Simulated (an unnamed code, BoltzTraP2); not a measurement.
**Carriers in SrTlBr3 (invented, started as perovskite)**

Aim: where do the bands of SrTlBr3 (invented, started as perovskite) have their extrema, how heavy are electrons and holes, and what Seebeck coefficient follows?

Method: DFT LDA, scalar-relativistic, plane waves, PAW, in the unnamed code.

## (1) Set-up

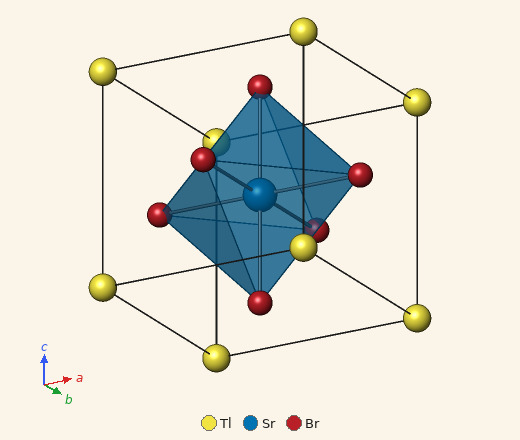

The starting structure, seen from a free direction (thallium yellow, strontium blue, bromine red). Some periodic images of atoms are drawn too.

Structure file:

```cif
data_structure
_symmetry_space_group_name_H-M 'Pm-3m'
_symmetry_Int_Tables_number 221
_cell_length_a 6.2800
_cell_length_b 6.2800
_cell_length_c 6.2800
_cell_angle_alpha 90.000
_cell_angle_beta 90.000
_cell_angle_gamma 90.000
_cell_volume 247.67
loop_
_atom_site_label
_atom_site_type_symbol
_atom_site_symmetry_multiplicity
_atom_site_Wyckoff_symbol
_atom_site_fract_x
_atom_site_fract_y
_atom_site_fract_z
_atom_site_occupancy
Tl1 Tl 1 a 0.00000 0.00000 0.00000 1
Sr1 Sr 1 b 0.50000 0.50000 0.50000 1
Br1 Br 3 c 0.50000 0.50000 0.00000 1
```

## (2) A first look on a coarse mesh

A coarse mesh with broad smearing shows cheaply whether there is a gap and how far the cell is from rest. The later settings follow from it.

Contents of input.yaml:

```yaml
crystal:
  lattice:
    - [6.28, 0.0, 0.0]
    - [0.0, 6.28, 0.0]
    - [0.0, 0.0, 6.28]
  atoms:
    - { symbol: Tl, position: [0.0, 0.0, 0.0] }
    - { symbol: Sr, position: [0.5, 0.5, 0.5] }
    - { symbol: Br, position: [0.5, 0.5, 0.0] }
    - { symbol: Br, position: [0.5, 0.0, 0.5] }
    - { symbol: Br, position: [0.0, 0.5, 0.5] }
kpoints:
  mp_grid: { grid: [4, 4, 4] }
hamiltonian:
  xc: lda
scf:
  occupations: { method: gaussian, width: 0.1 }
output:
  forces: true
  stress: true
  eigenvalues: true
```

Launch:

```sh
dft run input.yaml --threads 4 --pin off --max-ram 9216MiB --backend cpu --events-out ev --progress --plain --runs-dir out
```

Numbers of over 12 decimals in the logs are rounded to 6 here.

Log:

```text
Engine: dft, aarch64-unknown-linux-gnu
Pseudopotentials: kind: paw
Pseudopotential: Tl, paw, valence charge 13, recommended cutoff 420 eV (normal), Tl.paw
Pseudopotential: Sr, paw, valence charge 10, recommended cutoff 420 eV (normal), Sr.paw
Pseudopotential: Br, paw, valence charge 7, recommended cutoff 420 eV (normal), Br.paw
Functional definition: SPW92
  exchange = slater_x
  correlation = pw_c
Crystal: 5 atoms, lattice volume = 247.673 Å³
Basis set: ecut = 420 eV, 4945 PW (Γ)
Bands: 27, of which v1, the nominal top of the filled ones, is band 22 counted from 1 (21 counted from 0)
Symmetry: 48 space group operations
Space group: Pm-3m (ITA 221), of the structure as read, at distance tolerance 6.3e-5 Å
k-points: 10 of 64
Non-local potential: Tl, projectors of the file, l = 0: 2, l = 1: 2, l = 2: 2, l = 3: 1
Non-local potential: Sr, projectors of the file, l = 0: 3, l = 1: 2, l = 2: 2
Non-local potential: Br, projectors of the file, l = 0: 2, l = 1: 2, l = 2: 2
PAW form: soft (Blöchl's): semilocal exchange-correlation on the pseudo side does not see the compensation charge
PAW frozen core: Tl, regenerated for the run's functional, and the local potential with it (the file was generated under x = pbe(κ = 0.804, μ = 0.219515), c = pbe(β = 0.066725))
PAW frozen core: Sr, regenerated for the run's functional, and the local potential with it (the file was generated under x = pbe(κ = 0.804, μ = 0.219515), c = pbe(β = 0.066725))
PAW frozen core: Br, regenerated for the run's functional, and the local potential with it (the file was generated under x = pbe(κ = 0.804, μ = 0.219515), c = pbe(β = 0.066725))
PAW one-centre angular grid: Tl, 590 points (default); XC on 64 Gauss nodes
PAW one-centre angular grid: Sr, 110 points (default); XC on 64 Gauss nodes
PAW one-centre angular grid: Br, 110 points (default); XC on 64 Gauss nodes
Initial density: superposition of atomic densities (neutral atoms: chi_scale 0, normalization atom), corrected by the library's trained network
Initial wavefunctions: pseudopotential atomic-orbital guess
Functional: x = slater, c = lda
SCF iter   1: F=—  HF=-22678.598838 eV  |F-HF|=—  |Δ(HF+E_count)|=         —  Δρ=3.57e-3  dr2=2.39e-2  ethr=1.77e-3  ⟨swp⟩=9.9  Hψ=1559  notcnv=0
preconditioner: auto → Resta (q_TF=auto, 2.046 Å⁻¹)  ε∞=2.8  [insulator: Δε(μ)=2.741 eV  Ē_g=11.353 eV  σ=0.100 eV  W_gap=1.00  n_scr=32 (ndim 8)  ℏωp=15.3 eV  f_vac=0.106  D(μ)=0.00/eV (n_scr^D=0)  ε∞_Penn≈2.8]
SCF iter   2: F=—  HF=-22678.594080 eV  |F-HF|=—  |Δ(HF+E_count)|=   4.76e-3  Δρ=1.71e-3  dr2=5.53e-3  ethr=5.44e-5  ⟨swp⟩=2.0  Hψ=480  notcnv=0
SCF iter   3: F=—  HF=-22678.592876 eV  |F-HF|=—  |Δ(HF+E_count)|=   1.20e-3  Δρ=2.94e-4  dr2=2.27e-4  ethr=1.26e-5  ⟨swp⟩=2.0  Hψ=401  notcnv=0
automatic band count: iteration 3 solves 26 bands in place of 27: the levels show a gap, and the empty bands left out lie too high to hold charge; the band table lists the bands solved (type scf.n_extra_bands for more)
SCF iter   4: F=—  HF=-22678.592885 eV  |F-HF|=—  |Δ(HF+E_count)|=   9.40e-6  Δρ=4.94e-5  dr2=4.92e-6  ethr=5.16e-7  ⟨swp⟩=2.0  Hψ=466  notcnv=0
SCF iter   5: F=—  HF=-22678.592833 eV  |F-HF|=—  |Δ(HF+E_count)|=   5.18e-5  Δρ=8.55e-6  dr2=2.17e-7  ethr=1.12e-8  ⟨swp⟩=2.4  Hψ=471  notcnv=0
SCF iter   6: F=-22678.592833 eV  HF=-22678.592833 eV  |F-HF|=8.29e-9  |Δ(HF+E_count)|=   8.60e-8  Δρ=2.21e-6  dr2=2.08e-8  ethr=2.27e-10  ⟨swp⟩=7.5  Hψ=1397  notcnv=0
SCF 1 converged in 6 iterations: F = -22678.592833 eV  dr2 = 2.08e-8
  greatest PAW one-centre occupation: 0.986 electrons in one spin orbital (limit 2), on the Sr atom at site 1 (counted from 0), in its partial waves of l = 0
SCF converged after 6 iterations
Free energy (F): -22678.592833 eV
Harris-Foulkes:  -22678.592833 eV  (|F-HF|=8.29e-9)
Internal energy: -22678.592833 eV  (E = F + TS)
E sigma→0 (E₀):  -22678.592833 eV
Fermi energy:    1.535936 eV
--- Per-component energies (eV) ---
  E_band       = -357.729021
  E_kinetic    = 970.633026
  E_local      = -3030.637215  (includes V_loc(G=0)·N_el)
  E_nonlocal   = 742.738072
  E_hartree    = 962.178686
  E_xc         = -1179.842542
  E_vxc        = -613.567233  (∫ρ·V_xc dr)
  E_paw        = -18945.016686  (= ΣΔE_a)
  E_vpaw       = -351.257535  (= ΣTr[D̂ρ^β])
  E_aug_tail   = 0.000029  (compensation charges beyond the density's cutoff)
  E_ewald      = -2199.418312
  E_core_change = 0.772108  (= ΣΔE_core)
  E_smearing   = -0.000000  (= −TS)
  E_closure    = -0.000000  (closes the sum)
  Σ components = -22678.592833   (vs F -22678.592833, Δ=0.00e0)
--- Forces (eV/Å), atoms counted from 1 ---
  atom   1  Tl    -0.00000000    -0.00000000     0.00000000
  atom   2  Sr     0.00000000     0.00000000    -0.00000000
  atom   3  Br     0.00000000    -0.00000000    -0.00000000
  atom   4  Br     0.00000000    -0.00000000    -0.00000000
  atom   5  Br     0.00000000    -0.00000000     0.00000000
  max |Σ_I F_I| component: 2.91e-29 eV/Å
--- Stress (GPa, compression-positive) ---
       -3.442306       0.000000       0.000000
        0.000000      -3.442306       0.000000
        0.000000       0.000000      -3.442306
  P = ⅓ Tr σ = -3.4423 GPa (-34.423 kbar)
--- Band table (eV; the first three rows and the last of 10) ---
  k-point 0: bands = [... 18 lower, -0.1899, -0.1407, -0.1407, -0.1407, 3.9604, 3.9604, 3.9604, 4.5847]
  k-point 1: bands = [... 18 lower, -0.2968, -0.2226, -0.1455, -0.1455, 3.3113, 3.8248, 3.8248, 5.2607]
  k-point 2: bands = [... 18 lower, -0.3743, -0.2544, -0.1330, -0.1330, 2.9152, 3.7101, 3.7101, 5.3047]
  k-point 9: bands = [... 18 lower, -0.9939, 0.1527, 0.1527, 0.1527, 3.8557, 3.8557, 3.8557, 6.4363]
```

Elapsed: 0.96 s, on 4 threads of Arm Neoverse V2, shared host; peak memory 0.5 GiB; 3.2 s of CPU time.

Reading the cycles: dr2 is the Hartree energy of the density residual (eV), the measure of convergence; HF is the Harris–Foulkes estimate of the energy, which meets the free energy F at convergence.

Numbers from this step:

* free energy: -22678.5928 eV
* pressure: -3.442 GPa
* energy per atom: -4535.7186 eV
* volume per atom: 49.53 Å³
* VBM k: -0.5, -0.5, -0.5
* CBM k: 0, 0, -0.5
* gap on the ground-state mesh: 2.763 eV
* direct gap on the ground-state mesh: 3.048 eV

The cell starts stretched (-3.4 GPa), and the mesh shows a gap of 2.76 eV.

## (3) Relaxing the structure

Gaps and masses hang on the geometry, which is therefore relaxed at this level first.

input.yaml, the sections that differ from step 2:

```yaml
scf:
  occupations: { method: gaussian, width: 0.02 }
output:
  forces: true
  stress: true
  eigenvalues: true
  write_density: true
  write_potential: true
  elf: true
  volumetric_format: npy
relax:
  adjacent_minimum: "off"
  f_tol: 0.005
  max_steps: 80
  cell: { stress_tol: 0.05 }
# crystal, kpoints, hamiltonian: as in step 2
```

Log:

```text
[...]
Crystal: 5 atoms, lattice volume = 247.673 Å³
Basis set: ecut = 420 eV, 4945 PW (Γ)
Bands: 27, of which v1, the nominal top of the filled ones, is band 22 counted from 1 (21 counted from 0)
Symmetry: 48 space group operations
[...]
k-points: 10 of 64
[...]
SCF iter   1: F=—  HF=-22678.598248 eV  |F-HF|=—  |Δ(HF+E_count)|=         —  Δρ=3.57e-3  dr2=2.40e-2  ethr=1.77e-3  ⟨swp⟩=11.2  Hψ=1594  notcnv=0
[...]
SCF iter   6: F=-22678.592833 eV  HF=-22678.592833 eV  |F-HF|=6.46e-9  |Δ(HF+E_count)|=   1.39e-7  Δρ=2.53e-6  dr2=2.87e-8  ethr=2.27e-10  ⟨swp⟩=15.8  Hψ=2317  notcnv=0
SCF 1 converged in 6 iterations: F = -22678.592833 eV  dr2 = 2.87e-8
[...]
relax step   1: F+E_penalty+E_count = -22678.59283337 eV  Δ(F+E_penalty+E_count) = +0.000e0 eV  max|allowed force component| = 1.809e-29 eV/Å  Δτ_max = 0.0000 Å  P = -3.442 GPa  Ω = 247.673 Å³  (6 SCF iters, dr2 threshold 1.00e-7 eV, accepted)
Crystal: 5 atoms, lattice volume = 224.114 Å³
Basis set: ecut = 420 eV, 4385 PW (Γ)
[...]
iter 1 solved again at ethr=1.36e-4 eV; its pass at ethr=3.10e-3 eV (dr2=5.99e-2 eV) is discarded
[...]
SCF iter   6: F=-22679.060156 eV  HF=-22679.060156 eV  |F-HF|=3.12e-8  |Δ(HF+E_count)|=   1.36e-6  Δρ=5.35e-6  dr2=9.11e-8  ethr=1.14e-9  ⟨swp⟩=12.6  Hψ=2407  notcnv=0
SCF 2 converged in 6 iterations: F = -22679.060156 eV  dr2 = 9.11e-8
relax step   2: F+E_penalty+E_count = -22679.06015615 eV  Δ(F+E_penalty+E_count) = -4.673e-1 eV  max|allowed force component| = 4.144e-29 eV/Å  Δτ_max = 0.0000 Å  P = -2.794 GPa  Ω = 224.114 Å³  energy of the carried Pulay correction = +2.095e-3 eV  (6 SCF iters, dr2 threshold 5.00e-7 eV, accepted)
Crystal: 5 atoms, lattice volume = 191.906 Å³
Basis set: ecut = 420 eV, 3743 PW (Γ)
[...]
SCF iter   6: F=-22679.433544 eV  HF=-22679.433544 eV  |F-HF|=3.56e-8  |Δ(HF+E_count)|=   1.98e-6  Δρ=8.93e-6  dr2=1.99e-7  ethr=1.14e-9  ⟨swp⟩=13.0  Hψ=2472  notcnv=0
SCF 3 converged in 6 iterations: F = -22679.433544 eV  dr2 = 1.99e-7
[...]
relax step   3: F+E_penalty+E_count = -22679.43354381 eV  Δ(F+E_penalty+E_count) = -3.734e-1 eV  max|allowed force component| = 2.662e-30 eV/Å  Δτ_max = 0.0000 Å  P = -0.510 GPa  Ω = 191.906 Å³  energy of the carried Pulay correction = +5.323e-3 eV  (6 SCF iters, dr2 threshold 5.00e-7 eV, accepted)
[...]
relax step   4: F+E_penalty+E_count = -22679.43994422 eV  Δ(F+E_penalty+E_count) = -6.400e-3 eV  max|allowed force component| = 6.232e-30 eV/Å  Δτ_max = 0.0000 Å  P = +0.224 GPa  Ω = 185.942 Å³  energy of the carried Pulay correction = +5.974e-3 eV  (5 SCF iters, dr2 threshold 5.00e-7 eV, accepted)
[...]
relax step   5: F+E_penalty+E_count = -22679.44092663 eV  Δ(F+E_penalty+E_count) = -9.824e-4 eV  max|allowed force component| = 3.372e-30 eV/Å  Δτ_max = 0.0000 Å  P = -0.009 GPa  Ω = 187.720 Å³  energy of the carried Pulay correction = +5.778e-3 eV  (5 SCF iters, dr2 threshold 1.25e-7 eV, accepted)
[...]
SCF iter   6: F=-22679.435883 eV  HF=-22679.435883 eV  |F-HF|=7.28e-12  |Δ(HF+E_count)|=  2.18e-11  Δρ=5.96e-8  dr2=8.87e-12  ethr=1.00e-12  ⟨swp⟩=6.9  Hψ=1398  notcnv=0
SCF 6 converged in 6 iterations: F = -22679.435883 eV  dr2 = 8.87e-12
relax step   6: F+E_penalty+E_count = -22679.43588267 eV  Δ(F+E_penalty+E_count) = +5.044e-3 eV  max|allowed force component| = 6.732e-30 eV/Å  Δτ_max = 0.0000 Å  P = -0.019 GPa  Ω = 187.720 Å³  stress off target by 1.87e-2 GPa  SCF on the basis re-selected at this cell (its energy is not comparable with the rows above)  (6 SCF iters)
basis re-selected at this cell: Δ(F+E_penalty+E_count) = +5.044e-3 eV, ΔP = -0.009 GPa vs the last step (what re-selecting the basis moved, of the pressure what is left beyond the Pulay correction that the steps carried, after the strain that the cell walked since its last selection, with what the two solves' SCF thresholds leave and, on support functions, any second-order correction that the steps lacked; it is no measure of the basis error at this ecutwfc). The dense FFT grid was sized anew with the basis: this SCF ran on 40×40×40 points, the steps before it on 45×45×45, so part of this shift can come from that change (see relax.cell in the input reference). [rest of the remark cut]
SCF converged after 6 iterations
Free energy (F): -22679.435883 eV
[...]
Internal energy: -22679.435883 eV  (E = F + TS)
E sigma→0 (E₀):  -22679.435883 eV
Fermi energy:    3.537246 eV
[...]
--- Stress (GPa, compression-positive) ---
       -0.018660       0.000000       0.000000
        0.000000      -0.018660       0.000000
        0.000000       0.000000      -0.018660
  P = ⅓ Tr σ = -0.0187 GPa (-0.187 kbar)
--- Band table (eV; the first three rows and the last of 10) ---
  k-point 0: bands = [... 18 lower, 1.4834, 1.7862, 1.7862, 1.7862, 6.6999, 6.6999, 6.6999, 7.1239, ... 1 higher]
  k-point 1: bands = [... 18 lower, 1.4204, 1.4235, 1.7380, 1.7380, 5.6679, 6.4029, 6.4029, 7.1833, ... 1 higher]
  k-point 2: bands = [... 18 lower, 1.3601, 1.4221, 1.7347, 1.7347, 5.0171, 6.1948, 6.1948, 7.2475, ... 1 higher]
  k-point 9: bands = [... 18 lower, 0.5056, 2.0573, 2.0573, 2.0573, 6.5622, 6.5622, 6.5622, 8.9854, ... 1 higher]
--- Relaxed structure (5 steps of the walk, 5 accepted, 1 SCFs on fresh bases) ---
  F+E_penalty+E_count = -22679.43588267 eV   max|allowed force component| = 6.732e-30 eV/Å   (the final SCF, on the basis selected at the relaxed cell)
  cell:  # Å, volume = 187.7205 Å³
    - [5.725814, 0, 0]
    - [0, 5.725814, 0]
    - [0, 0, 5.725814]
  atoms:
    - { symbol: Tl, position: [0, 0, 0] }
    - { symbol: Sr, position: [0.5, 0.5, 0.500000] }
    - { symbol: Br, position: [0.5, 0.5, 0] }
    - { symbol: Br, position: [0.5, 0, 0.500000] }
    - { symbol: Br, position: [0, 0.5, 0.500000] }
```

Elapsed: 6.4 s, on 4 threads; peak memory 0.54 GiB.

The steps of the relaxation:

```
step  energy less that of the first step (eV)  largest force component (eV/Å)  pressure (GPa)  volume (Å³)
   1                                   0.0000                          0.0000           -3.44       247.67
   2                                  -0.4673                          0.0000           -2.79       224.11
   3                                  -0.8407                          0.0000           -0.51       191.91
   4                                  -0.8471                          0.0000            0.22       185.94
   5                                  -0.8481                          0.0000           -0.01       187.72
  6*                                  -0.8430                          0.0000           -0.02       187.72
```

Relaxation steps marked * repeat the geometry before them on a plane-wave basis chosen anew for their cell, so energy and pressure can jump there.

The run keeps the 48 symmetry operations that it works with, so distortions that break them were not tested.

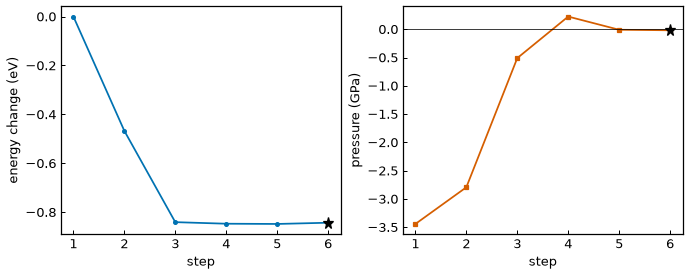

Energy and pressure along the relaxation. Stars mark steps on a basis chosen anew.

```
conventional cell, symmetrised  before  after   change
                         a (Å)   6.280  5.726   -8.8 %
                         b (Å)   6.280  5.726   -8.8 %
                         c (Å)   6.280  5.726   -8.8 %
              volume (Å³/atom)   49.53  37.54  -24.2 %
```

Final coordinates:

```xyz
5
Lattice="5.7258 0.0000 0.0000 0.0000 5.7258 0.0000 0.0000 0.0000 5.7258" Properties=species:S:1:pos:R:3 pbc="T T T"
Tl    0.0000    0.0000    0.0000
Sr    2.8629    2.8629    2.8629
Br    2.8629    2.8629    0.0000
Br    2.8629    0.0000    2.8629
Br    0.0000    2.8629    2.8629
```

Numbers from this step:

```yaml
free_energy: -22679.4359 eV
pressure: -0.01866 GPa
energy_per_atom: -4535.8872 eV
volume_per_atom: 37.54 Å³
gap_on_the_ground_state_mesh: 2.960 eV
direct_gap_on_the_ground_state_mesh: 3.282 eV
```

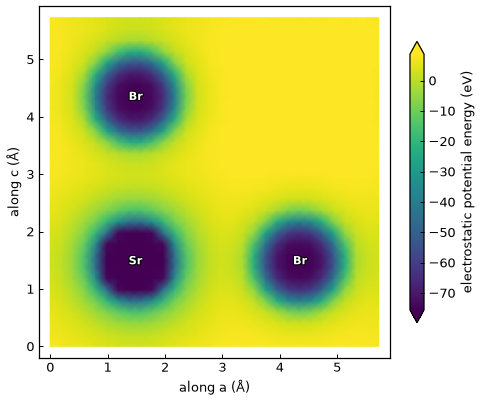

Electrostatic potential energy in the ac plane at fractional y = 0.500, with atoms of Sr and Br within 0.2 Å of it. With pseudopotentials it is smooth inside the atoms' cores, unlike the true potential. The map starts off the cell's origin, so that atoms lie inside it.

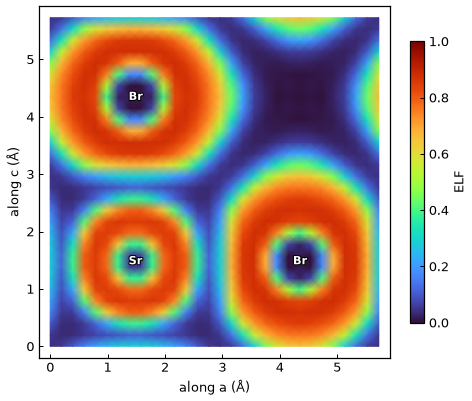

ELF in the ac plane at fractional y = 0.500, with atoms of Sr and Br within 0.2 Å of it. It is the smooth field of the valence electrons, not physical close to the nuclei. The map starts off the cell's origin, so that atoms lie inside it.

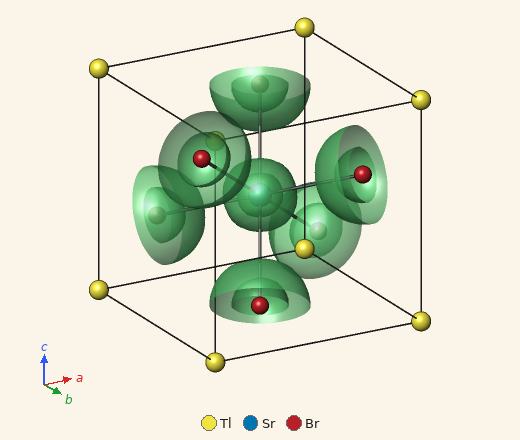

Surface of ELF = 0.8.

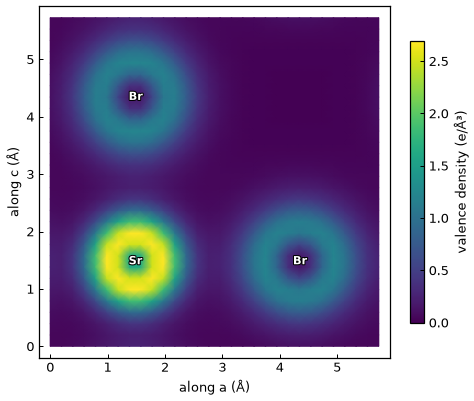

Valence density in the ac plane at fractional y = 0.500, with atoms of Sr and Br within 0.2 Å of it. It is the smooth field of the valence electrons, not physical close to the nuclei. The map starts off the cell's origin, so that atoms lie inside it.

The cell shrank by 24.2 % in volume.

## (4) Relaxation

This relaxation starts from the cell in which the run before ended, with a plane-wave basis chosen for that cell.

input.yaml, the sections that differ from step 3:

```yaml
crystal:
  lattice:
    - [5.7258137285, 0.0, 0.0]
    - [0.0, 5.7258137285, 0.0]
    - [0.0, 0.0, 5.7258137285]
  atoms:
    - { symbol: Tl, position: [0.0, 0.0, 0.0] }
    - { symbol: Sr, position: [0.5, 0.5, 0.5] }
    - { symbol: Br, position: [0.5, 0.5, 0.0] }
    - { symbol: Br, position: [0.5, 0.0, 0.5] }
    - { symbol: Br, position: [0.0, 0.5, 0.5] }
output:
  forces: true
  stress: true
  eigenvalues: true
# kpoints, hamiltonian, scf, relax: as in step 3
```

Log:

```text
[...]
Crystal: 5 atoms, lattice volume = 187.720 Å³
Basis set: ecut = 420 eV, 3743 PW (Γ)
Bands: 27, of which v1, the nominal top of the filled ones, is band 22 counted from 1 (21 counted from 0)
Symmetry: 48 space group operations
[...]
k-points: 10 of 64
[...]
--- Relaxed structure (1 steps of the walk, 1 accepted, 1 SCFs on fresh bases) ---
[...]
cell:  # Å, volume = 187.7205 Å³
    - [5.7258137285, 0.0, 0.0]
    - [0.0, 5.7258137285, 0.0]
    - [0.0, 0.0, 5.7258137285]
  atoms:
    - { symbol: Tl, position: [0.0, 0.0, 0.0] }
    - { symbol: Sr, position: [0.5, 0.5, 0.5] }
    - { symbol: Br, position: [0.5, 0.5, 0.0] }
    - { symbol: Br, position: [0.5, 0.0, 0.5] }
    - { symbol: Br, position: [0.0, 0.5, 0.5] }
[key lines of the parts left out:]
SCF converged after 4 iterations
Free energy (F): -22679.435883 eV
Fermi energy:    3.537247 eV
P = ⅓ Tr σ = -0.0187 GPa (-0.187 kbar)
```

It took 1.8 s on 4 threads; peak memory 0.46 GiB; 6.1 s of CPU time.

Little changed from the start: no atom moved by 0.005 Å and no cell edge by 0.1 %.

## (5) Tight relaxation

The runs that follow take small differences, which need a base closer to rest than an ordinary relaxation gives.

Edit input.yaml of step 4 so:

```diff
@@ -16,3 +16,3 @@
 scf:
-  occupations: { method: gaussian, width: 0.02 }
+  occupations: { method: fixed }
 output:
@@ -23,4 +23,4 @@
   adjacent_minimum: "off"
-  f_tol: 0.005
-  max_steps: 80
-  cell: { stress_tol: 0.05 }
+  f_tol: 0.001
+  max_steps: 60
+  cell: { stress_tol: 0.01 }
```

Log:

```text
[...]
Crystal: 5 atoms, lattice volume = 187.720 Å³
Basis set: ecut = 420 eV, 3743 PW (Γ)
Bands: 27, of which v1, the nominal top of the filled ones, is band 22 counted from 1 (21 counted from 0)
Symmetry: 48 space group operations
[...]
k-points: 10 of 64
[...]
--- Relaxed structure (2 steps of the walk, 2 accepted, 1 SCFs on fresh bases) ---
[...]
cell:  # Å, volume = 187.6293 Å³
    - [5.724886364595, 0, 0]
    - [0, 5.724886364595, 0.0]
    - [0, 0.0, 5.724886364595]
  atoms:
    - { symbol: Tl, position: [0, 0, 0] }
    - { symbol: Sr, position: [0.500000, 0.500000, 0.500000] }
    - { symbol: Br, position: [0.500000, 0.500000, 0] }
    - { symbol: Br, position: [0.500000, 0, 0.500000] }
    - { symbol: Br, position: [0, 0.500000, 0.500000] }
[key lines of the parts left out:]
SCF converged after 5 iterations
Free energy (F): -22679.435901 eV
Fermi energy:    2.061306 eV
P = ⅓ Tr σ = -0.0071 GPa (-0.071 kbar)
```

The job ended after 2.4 s (4 threads; peak memory 0.46 GiB).

Little changed from the start: no atom moved by 0.005 Å and no cell edge by 0.1 %.

This step gave:

```yaml
pressure: -0.007062 GPa
volume_per_atom: 37.53 Å³
direct_gap_on_the_ground_state_mesh: 3.283 eV
```

(Continued in part 2 of 4.)

[Launcher and loader lines and one remark on files are left out of these logs.]

[Logs are printed without paths, hosts, clocks, repeated set-up lines and the standing remarks that a program may print on its own settings, such as how far it seeks lower states.]

[Hosts, paths, dates, database ids (printed as entryN), source tags and the programs' standing remarks are cut or masked in the printed files.]
